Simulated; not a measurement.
Molecular dynamics, with input and output: CH₄F₂O₂Si (part 1 of 3)

System: CH₄F₂O₂Si.
Method: RKS PBE/6-31G.

It belongs to a series of runs on one base structure; here: dynamics from the start. Figures and captions count atoms from 1; the log counts them from 0 in places.

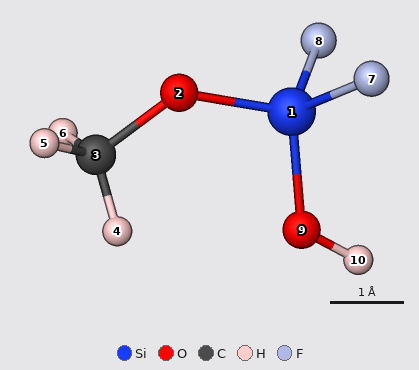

Fig. 1: The starting structure (ball-and-stick view, seen at a tilt; atoms are numbered from 1 in the order of the input).

Key numbers

```tsv
quantity	value
outcome	finished
mean temperature over the second half	143 K
trajectory	250 steps, 125 fs
ensemble	nve
temperature in the input	300.0 K
time step	0.5 fs
potential energy (last step)	−18492.5369 eV
mean-field energy (last step)	−18492.5369 eV
largest force (length of the vector) (last step)	1.858 eV/Å
hardware	1 thread of Arm Neoverse V2, 24 GiB of memory available, shared host
wall time	12 min
peak memory	0.11 GiB
```

Remarks

So short a trajectory is not equilibrated.

Input file
```yaml
crystal:
  periodic: [false, false, false]
  atoms:
    - { symbol: Si, position_ang: [-0.037451, -0.077614, 0.120901] }
    - { symbol: O, position_ang: [-0.061399, 0.182048, 1.788971] }
    - { symbol: C, position_ang: [-1.128161, -0.28324, 2.68587] }
    - { symbol: H, position_ang: [-1.504289, -1.27092, 2.37471] }
    - { symbol: H, position_ang: [-0.676982, -0.345342, 3.685424] }
    - { symbol: H, position_ang: [-1.953787, 0.447752, 2.697094] }
    - { symbol: F, position_ang: [1.556729, -0.322184, -0.359775] }
    - { symbol: F, position_ang: [-0.532048, 1.274944, -0.762018] }
    - { symbol: O, position_ang: [-1.033756, -1.406729, -0.223899] }
    - { symbol: H, position_ang: [-1.230455, -1.752714, -1.117179] }
basis:
  gaussian: { orbitals: "6-31G" }
hamiltonian:
  xc: pbe
md:
  timestep: 0.5
  n_steps: 250
  ensemble: nve
  temperature: 300.0
  initial_velocities: maxwell_boltzmann
  seed: 536586
```

Command:
```bash
dft run input.yaml --threads 1 --pin off --max-ram 2048MiB --backend cpu --events-out ev --progress --plain --runs-dir out
```

Log
```
Engine: dft, aarch64-unknown-linux-gnu
Functional definition: PBE
  parameter kappa = 0.804
  parameter beta = 0.06672455060314922
  exchange = pbe_x(kappa = kappa, mu = beta*pi^2/3)
  correlation = pbe_c(beta = beta)
792 factors; integrals over basis functions are off by at most 1.7e-4 eV
mean field evaluation 1: about -18480.8984 eV, gradient 8.0e1 eV
mean field evaluation 2: about -18447.8575 eV, gradient 1.5e2 eV
mean field evaluation 4: about -18492.5956 eV, gradient 8.9e0 eV
mean field evaluation 8: about -18492.7076 eV, gradient 3.4e-1 eV
mean field evaluation 16: about -18492.7078 eV, gradient 3.0e-5 eV
mean field -18492.70780282 eV, -679.5944769460 hartree, gradient 3.0e-5 eV, S^2 0.000000; 0 other end points of the search recorded, 0 dependent functions left out
the calculation of the forces begins
reference -18492.70783705 eV, -679.5944782041 hartree; 29, 29 occupied and 37, 37 virtual orbitals, 792 factors
md step     0: t =     0.00 fs  T =   300.0 K  F+E_penalty+E_count = -18492.70780282 eV  E_kin = 0.310224 eV  conserved = -18492.39757882 eV  (25 SCF iters)
these checks for a lower state are left out or cut short: starts, cluster_reference, orbital_swaps, neighbouring_geometries, increment
792 factors; integrals over basis functions are off by at most 1.7e-4 eV
mean field -18492.70134975 eV, -679.5942398000 hartree, gradient 2.6e-5 eV, S^2 0.000000; 0 other end points of the search recorded, 0 dependent functions left out
the calculation of the forces begins
reference -18492.70138396 eV, -679.5942410574 hartree; 29, 29 occupied and 37, 37 virtual orbitals, 792 factors
md step     1: t =     0.50 fs  T =   293.9 K  F+E_penalty+E_count = -18492.70134975 eV  E_kin = 0.303938 eV  conserved = -18492.39741140 eV  (29 SCF iters)
[... from here on the SCF iterations and repeated set-up lines of each step are left out, up to the last step ...]
md step     2: t =     1.00 fs  T =   278.1 K  F+E_penalty+E_count = -18492.68465521 eV  E_kin = 0.287556 eV  conserved = -18492.39709909 eV  (29 SCF iters)
md step     3: t =     1.50 fs  T =   256.9 K  F+E_penalty+E_count = -18492.66243528 eV  E_kin = 0.265687 eV  conserved = -18492.39674841 eV  (29 SCF iters)
md step     4: t =     2.00 fs  T =   235.6 K  F+E_penalty+E_count = -18492.64010171 eV  E_kin = 0.243647 eV  conserved = -18492.39645481 eV  (29 SCF iters)
md step     5: t =     2.50 fs  T =   218.5 K  F+E_penalty+E_count = -18492.62224751 eV  E_kin = 0.225966 eV  conserved = -18492.39628133 eV  (23 SCF iters)
md step     6: t =     3.00 fs  T =   208.3 K  F+E_penalty+E_count = -18492.61163545 eV  E_kin = 0.215386 eV  conserved = -18492.39624923 eV  (23 SCF iters)
md step     7: t =     3.50 fs  T =   205.5 K  F+E_penalty+E_count = -18492.60881859 eV  E_kin = 0.212471 eV  conserved = -18492.39634732 eV  (23 SCF iters)
md step     8: t =     4.00 fs  T =   208.6 K  F+E_penalty+E_count = -18492.61229346 eV  E_kin = 0.215749 eV  conserved = -18492.39654398 eV  (23 SCF iters)
md step     9: t =     4.50 fs  T =   214.9 K  F+E_penalty+E_count = -18492.61900460 eV  E_kin = 0.222209 eV  conserved = -18492.39679570 eV  (29 SCF iters)
md step    10: t =     5.00 fs  T =   220.5 K  F+E_penalty+E_count = -18492.62506155 eV  E_kin = 0.228013 eV  conserved = -18492.39704830 eV  (29 SCF iters)
md step    11: t =     5.50 fs  T =   221.8 K  F+E_penalty+E_count = -18492.62663202 eV  E_kin = 0.229396 eV  conserved = -18492.39723625 eV  (29 SCF iters)
md step    12: t =     6.00 fs  T =   216.3 K  F+E_penalty+E_count = -18492.62099772 eV  E_kin = 0.223709 eV  conserved = -18492.39728871 eV  (29 SCF iters)
md step    13: t =     6.50 fs  T =   203.5 K  F+E_penalty+E_count = -18492.60763126 eV  E_kin = 0.210475 eV  conserved = -18492.39715628 eV  (28 SCF iters)
md step    14: t =     7.00 fs  T =   185.7 K  F+E_penalty+E_count = -18492.58888695 eV  E_kin = 0.192037 eV  conserved = -18492.39684995 eV  (29 SCF iters)
md step    15: t =     7.50 fs  T =   167.6 K  F+E_penalty+E_count = -18492.56973504 eV  E_kin = 0.173266 eV  conserved = -18492.39646870 eV  (29 SCF iters)
md step    16: t =     8.00 fs  T =   154.7 K  F+E_penalty+E_count = -18492.55618178 eV  E_kin = 0.160007 eV  conserved = -18492.39617489 eV  (23 SCF iters)
md step    17: t =     8.50 fs  T =   151.5 K  F+E_penalty+E_count = -18492.55276448 eV  E_kin = 0.156647 eV  conserved = -18492.39611773 eV  (23 SCF iters)
md step    18: t =     9.00 fs  T =   158.6 K  F+E_penalty+E_count = -18492.56032822 eV  E_kin = 0.163992 eV  conserved = -18492.39633584 eV  (26 SCF iters)
md step    19: t =     9.50 fs  T =   172.8 K  F+E_penalty+E_count = -18492.57546465 eV  E_kin = 0.178736 eV  conserved = -18492.39672845 eV  (23 SCF iters)
md step    20: t =    10.00 fs  T =   188.5 K  F+E_penalty+E_count = -18492.59202449 eV  E_kin = 0.194904 eV  conserved = -18492.39712036 eV  (29 SCF iters)
md step    21: t =    10.50 fs  T =   199.6 K  F+E_penalty+E_count = -18492.60376290 eV  E_kin = 0.206397 eV  conserved = -18492.39736571 eV  (29 SCF iters)
md step    22: t =    11.00 fs  T =   202.3 K  F+E_penalty+E_count = -18492.60659964 eV  E_kin = 0.209190 eV  conserved = -18492.39740997 eV  (29 SCF iters)
md step    23: t =    11.50 fs  T =   195.6 K  F+E_penalty+E_count = -18492.59954661 eV  E_kin = 0.202265 eV  conserved = -18492.39728176 eV  (29 SCF iters)
md step    24: t =    12.00 fs  T =   181.1 K  F+E_penalty+E_count = -18492.58435652 eV  E_kin = 0.187306 eV  conserved = -18492.39705003 eV  (29 SCF iters)
md step    25: t =    12.50 fs  T =   162.2 K  F+E_penalty+E_count = -18492.56451047 eV  E_kin = 0.167726 eV  conserved = -18492.39678442 eV  (29 SCF iters)
md step    26: t =    13.00 fs  T =   142.7 K  F+E_penalty+E_count = -18492.54412819 eV  E_kin = 0.147588 eV  conserved = -18492.39654008 eV  (29 SCF iters)
md step    27: t =    13.50 fs  T =   126.4 K  F+E_penalty+E_count = -18492.52706106 eV  E_kin = 0.130702 eV  conserved = -18492.39635886 eV  (23 SCF iters)
md step    28: t =    14.00 fs  T =   116.0 K  F+E_penalty+E_count = -18492.51619054 eV  E_kin = 0.119919 eV  conserved = -18492.39627188 eV  (23 SCF iters)
md step    29: t =    14.50 fs  T =   112.8 K  F+E_penalty+E_count = -18492.51290540 eV  E_kin = 0.116606 eV  conserved = -18492.39629902 eV  (23 SCF iters)
md step    30: t =    15.00 fs  T =   116.4 K  F+E_penalty+E_count = -18492.51678004 eV  E_kin = 0.120337 eV  conserved = -18492.39644354 eV  (23 SCF iters)
md step    31: t =    15.50 fs  T =   124.6 K  F+E_penalty+E_count = -18492.52554151 eV  E_kin = 0.128857 eV  conserved = -18492.39668412 eV  (23 SCF iters)
md step    32: t =    16.00 fs  T =   133.9 K  F+E_penalty+E_count = -18492.53543760 eV  E_kin = 0.138468 eV  conserved = -18492.39696916 eV  (28 SCF iters)
md step    33: t =    16.50 fs  T =   140.1 K  F+E_penalty+E_count = -18492.54208153 eV  E_kin = 0.144861 eV  conserved = -18492.39722024 eV  (28 SCF iters)
md step    34: t =    17.00 fs  T =   139.6 K  F+E_penalty+E_count = -18492.54171940 eV  E_kin = 0.144376 eV  conserved = -18492.39734313 eV  (28 SCF iters)
md step    35: t =    17.50 fs  T =   130.9 K  F+E_penalty+E_count = -18492.53267365 eV  E_kin = 0.135409 eV  conserved = -18492.39726458 eV  (29 SCF iters)
md step    36: t =    18.00 fs  T =   115.5 K  F+E_penalty+E_count = -18492.51642485 eV  E_kin = 0.119449 eV  conserved = -18492.39697612 eV  (29 SCF iters)
md step    37: t =    18.50 fs  T =    97.8 K  F+E_penalty+E_count = -18492.49766222 eV  E_kin = 0.101097 eV  conserved = -18492.39656530 eV  (29 SCF iters)
md step    38: t =    19.00 fs  T =    83.8 K  F+E_penalty+E_count = -18492.48285696 eV  E_kin = 0.086654 eV  conserved = -18492.39620291 eV  (26 SCF iters)
md step    39: t =    19.50 fs  T =    78.9 K  F+E_penalty+E_count = -18492.47762835 eV  E_kin = 0.081563 eV  conserved = -18492.39606527 eV  (22 SCF iters)
md step    40: t =    20.00 fs  T =    85.0 K  F+E_penalty+E_count = -18492.48408708 eV  E_kin = 0.087857 eV  conserved = -18492.39623030 eV  (22 SCF iters)
md step    41: t =    20.50 fs  T =    99.7 K  F+E_penalty+E_count = -18492.49967413 eV  E_kin = 0.103049 eV  conserved = -18492.39662555 eV  (22 SCF iters)
md step    42: t =    21.00 fs  T =   117.2 K  F+E_penalty+E_count = -18492.51824952 eV  E_kin = 0.121177 eV  conserved = -18492.39707212 eV  (28 SCF iters)
md step    43: t =    21.50 fs  T =   130.9 K  F+E_penalty+E_count = -18492.53279163 eV  E_kin = 0.135402 eV  conserved = -18492.39738928 eV  (28 SCF iters)
md step    44: t =    22.00 fs  T =   136.1 K  F+E_penalty+E_count = -18492.53817519 eV  E_kin = 0.140696 eV  conserved = -18492.39747928 eV  (28 SCF iters)
md step    45: t =    22.50 fs  T =   130.9 K  F+E_penalty+E_count = -18492.53273999 eV  E_kin = 0.135392 eV  conserved = -18492.39734810 eV  (28 SCF iters)
md step    46: t =    23.00 fs  T =   117.2 K  F+E_penalty+E_count = -18492.51829480 eV  E_kin = 0.121224 eV  conserved = -18492.39707115 eV  (28 SCF iters)
md step    47: t =    23.50 fs  T =    98.9 K  F+E_penalty+E_count = -18492.49900852 eV  E_kin = 0.102262 eV  conserved = -18492.39674611 eV  (29 SCF iters)
md step    48: t =    24.00 fs  T =    80.7 K  F+E_penalty+E_count = -18492.47989435 eV  E_kin = 0.083434 eV  conserved = -18492.39646017 eV  (22 SCF iters)
md step    49: t =    24.50 fs  T =    66.9 K  F+E_penalty+E_count = -18492.46542631 eV  E_kin = 0.069154 eV  conserved = -18492.39627231 eV  (22 SCF iters)
md step    50: t =    25.00 fs  T =    60.3 K  F+E_penalty+E_count = -18492.45856509 eV  E_kin = 0.062351 eV  conserved = -18492.39621369 eV  (22 SCF iters)
md step    51: t =    25.50 fs  T =    61.9 K  F+E_penalty+E_count = -18492.46024544 eV  E_kin = 0.063959 eV  conserved = -18492.39628682 eV  (22 SCF iters)
md step    52: t =    26.00 fs  T =    70.4 K  F+E_penalty+E_count = -18492.46931217 eV  E_kin = 0.072840 eV  conserved = -18492.39647217 eV  (22 SCF iters)
md step    53: t =    26.50 fs  T =    83.3 K  F+E_penalty+E_count = -18492.48284843 eV  E_kin = 0.086120 eV  conserved = -18492.39672815 eV  (23 SCF iters)
md step    54: t =    27.00 fs  T =    96.6 K  F+E_penalty+E_count = -18492.49686154 eV  E_kin = 0.099866 eV  conserved = -18492.39699532 eV  (28 SCF iters)
md step    55: t =    27.50 fs  T =   106.4 K  F+E_penalty+E_count = -18492.50725490 eV  E_kin = 0.110053 eV  conserved = -18492.39720175 eV  (29 SCF iters)
md step    56: t =    28.00 fs  T =   109.9 K  F+E_penalty+E_count = -18492.51096433 eV  E_kin = 0.113684 eV  conserved = -18492.39728005 eV  (29 SCF iters)
md step    57: t =    28.50 fs  T =   106.2 K  F+E_penalty+E_count = -18492.50701541 eV  E_kin = 0.109830 eV  conserved = -18492.39718496 eV  (29 SCF iters)
md step    58: t =    29.00 fs  T =    96.9 K  F+E_penalty+E_count = -18492.49716419 eV  E_kin = 0.100240 eV  conserved = -18492.39692398 eV  (29 SCF iters)
md step    59: t =    29.50 fs  T =    86.2 K  F+E_penalty+E_count = -18492.48569639 eV  E_kin = 0.089119 eV  conserved = -18492.39657721 eV  (26 SCF iters)
md step    60: t =    30.00 fs  T =    79.1 K  F+E_penalty+E_count = -18492.47812267 eV  E_kin = 0.081838 eV  conserved = -18492.39628461 eV  (23 SCF iters)
md step    61: t =    30.50 fs  T =    80.1 K  F+E_penalty+E_count = -18492.47900757 eV  E_kin = 0.082820 eV  conserved = -18492.39618729 eV  (23 SCF iters)
md step    62: t =    31.00 fs  T =    90.4 K  F+E_penalty+E_count = -18492.48984953 eV  E_kin = 0.093507 eV  conserved = -18492.39634225 eV  (22 SCF iters)
md step    63: t =    31.50 fs  T =   107.9 K  F+E_penalty+E_count = -18492.50823728 eV  E_kin = 0.111556 eV  conserved = -18492.39668158 eV  (24 SCF iters)
md step    64: t =    32.00 fs  T =   127.5 K  F+E_penalty+E_count = -18492.52888131 eV  E_kin = 0.131830 eV  conserved = -18492.39705143 eV  (22 SCF iters)
md step    65: t =    32.50 fs  T =   143.7 K  F+E_penalty+E_count = -18492.54593297 eV  E_kin = 0.148628 eV  conserved = -18492.39730485 eV  (29 SCF iters)
md step    66: t =    33.00 fs  T =   152.7 K  F+E_penalty+E_count = -18492.55523880 eV  E_kin = 0.157865 eV  conserved = -18492.39737364 eV  (30 SCF iters)
md step    67: t =    33.50 fs  T =   153.0 K  F+E_penalty+E_count = -18492.55546056 eV  E_kin = 0.158187 eV  conserved = -18492.39727364 eV  (30 SCF iters)
md step    68: t =    34.00 fs  T =   145.9 K  F+E_penalty+E_count = -18492.54790221 eV  E_kin = 0.150831 eV  conserved = -18492.39707086 eV  (30 SCF iters)
md step    69: t =    34.50 fs  T =   134.1 K  F+E_penalty+E_count = -18492.53555226 eV  E_kin = 0.138715 eV  conserved = -18492.39683743 eV  (31 SCF iters)
md step    70: t =    35.00 fs  T =   121.2 K  F+E_penalty+E_count = -18492.52198748 eV  E_kin = 0.125362 eV  conserved = -18492.39662516 eV  (24 SCF iters)
md step    71: t =    35.50 fs  T =   110.3 K  F+E_penalty+E_count = -18492.51053031 eV  E_kin = 0.114066 eV  conserved = -18492.39646449 eV  (24 SCF iters)
md step    72: t =    36.00 fs  T =   103.8 K  F+E_penalty+E_count = -18492.50372744 eV  E_kin = 0.107355 eV  conserved = -18492.39637212 eV  (24 SCF iters)
md step    73: t =    36.50 fs  T =   103.2 K  F+E_penalty+E_count = -18492.50304585 eV  E_kin = 0.106685 eV  conserved = -18492.39636100 eV  (23 SCF iters)
md step    74: t =    37.00 fs  T =   108.5 K  F+E_penalty+E_count = -18492.50865456 eV  E_kin = 0.112213 eV  conserved = -18492.39644177 eV  (23 SCF iters)
md step    75: t =    37.50 fs  T =   118.6 K  F+E_penalty+E_count = -18492.51926875 eV  E_kin = 0.122654 eV  conserved = -18492.39661452 eV  (23 SCF iters)
md step    76: t =    38.00 fs  T =   130.9 K  F+E_penalty+E_count = -18492.53218573 eV  E_kin = 0.135332 eV  conserved = -18492.39685419 eV  (23 SCF iters)
md step    77: t =    38.50 fs  T =   141.8 K  F+E_penalty+E_count = -18492.54373247 eV  E_kin = 0.146634 eV  conserved = -18492.39709842 eV  (31 SCF iters)
md step    78: t =    39.00 fs  T =   148.0 K  F+E_penalty+E_count = -18492.55026390 eV  E_kin = 0.153007 eV  conserved = -18492.39725674 eV  (31 SCF iters)
md step    79: t =    39.50 fs  T =   147.3 K  F+E_penalty+E_count = -18492.54955097 eV  E_kin = 0.152305 eV  conserved = -18492.39724548 eV  (26 SCF iters)
md step    80: t =    40.00 fs  T =   140.2 K  F+E_penalty+E_count = -18492.54202634 eV  E_kin = 0.144991 eV  conserved = -18492.39703553 eV  (31 SCF iters)
md step    81: t =    40.50 fs  T =   130.0 K  F+E_penalty+E_count = -18492.53116190 eV  E_kin = 0.134473 eV  conserved = -18492.39668851 eV  (32 SCF iters)
md step    82: t =    41.00 fs  T =   122.0 K  F+E_penalty+E_count = -18492.52245866 eV  E_kin = 0.126109 eV  conserved = -18492.39634946 eV  (24 SCF iters)
md step    83: t =    41.50 fs  T =   120.9 K  F+E_penalty+E_count = -18492.52120487 eV  E_kin = 0.125023 eV  conserved = -18492.39618153 eV  (23 SCF iters)
md step    84: t =    42.00 fs  T =   129.3 K  F+E_penalty+E_count = -18492.53000911 eV  E_kin = 0.133737 eV  conserved = -18492.39627173 eV  (23 SCF iters)
md step    85: t =    42.50 fs  T =   145.9 K  F+E_penalty+E_count = -18492.54749246 eV  E_kin = 0.150915 eV  conserved = -18492.39657725 eV  (23 SCF iters)
md step    86: t =    43.00 fs  T =   166.3 K  F+E_penalty+E_count = -18492.56892034 eV  E_kin = 0.171963 eV  conserved = -18492.39695687 eV  (23 SCF iters)
md step    87: t =    43.50 fs  T =   184.8 K  F+E_penalty+E_count = -18492.58832268 eV  E_kin = 0.191064 eV  conserved = -18492.39725889 eV  (30 SCF iters)
md step    88: t =    44.00 fs  T =   196.7 K  F+E_penalty+E_count = -18492.60082376 eV  E_kin = 0.203431 eV  conserved = -18492.39739324 eV  (30 SCF iters)
md step    89: t =    44.50 fs  T =   199.9 K  F+E_penalty+E_count = -18492.60409382 eV  E_kin = 0.206746 eV  conserved = -18492.39734788 eV  (31 SCF iters)
md step    90: t =    45.00 fs  T =   194.8 K  F+E_penalty+E_count = -18492.59862356 eV  E_kin = 0.201461 eV  conserved = -18492.39716283 eV  (31 SCF iters)
md step    91: t =    45.50 fs  T =   184.0 K  F+E_penalty+E_count = -18492.58714235 eV  E_kin = 0.190238 eV  conserved = -18492.39690482 eV  (30 SCF iters)
md step    92: t =    46.00 fs  T =   171.1 K  F+E_penalty+E_count = -18492.57360331 eV  E_kin = 0.176960 eV  conserved = -18492.39664334 eV  (30 SCF iters)
md step    93: t =    46.50 fs  T =   160.2 K  F+E_penalty+E_count = -18492.56206374 eV  E_kin = 0.165622 eV  conserved = -18492.39644219 eV  (23 SCF iters)
md step    94: t =    47.00 fs  T =   154.1 K  F+E_penalty+E_count = -18492.55566208 eV  E_kin = 0.159316 eV  conserved = -18492.39634636 eV  (24 SCF iters)
md step    95: t =    47.50 fs  T =   154.3 K  F+E_penalty+E_count = -18492.55589451 eV  E_kin = 0.159522 eV  conserved = -18492.39637282 eV  (23 SCF iters)
md step    96: t =    48.00 fs  T =   160.4 K  F+E_penalty+E_count = -18492.56234127 eV  E_kin = 0.165833 eV  conserved = -18492.39650846 eV  (23 SCF iters)
md step    97: t =    48.50 fs  T =   170.4 K  F+E_penalty+E_count = -18492.57287485 eV  E_kin = 0.176158 eV  conserved = -18492.39671680 eV  (23 SCF iters)
md step    98: t =    49.00 fs  T =   181.1 K  F+E_penalty+E_count = -18492.58425221 eV  E_kin = 0.187306 eV  conserved = -18492.39694612 eV  (30 SCF iters)
md step    99: t =    49.50 fs  T =   189.4 K  F+E_penalty+E_count = -18492.59295171 eV  E_kin = 0.195814 eV  conserved = -18492.39713736 eV  (26 SCF iters)
md step   100: t =    50.00 fs  T =   192.3 K  F+E_penalty+E_count = -18492.59612585 eV  E_kin = 0.198895 eV  conserved = -18492.39723101 eV  (30 SCF iters)
md step   101: t =    50.50 fs  T =   188.9 K  F+E_penalty+E_count = -18492.59252999 eV  E_kin = 0.195348 eV  conserved = -18492.39718201 eV  (30 SCF iters)
md step   102: t =    51.00 fs  T =   180.1 K  F+E_penalty+E_count = -18492.58317806 eV  E_kin = 0.186193 eV  conserved = -18492.39698527 eV  (28 SCF iters)
md step   103: t =    51.50 fs  T =   168.9 K  F+E_penalty+E_count = -18492.57135126 eV  E_kin = 0.174654 eV  conserved = -18492.39669764 eV  (28 SCF iters)
```
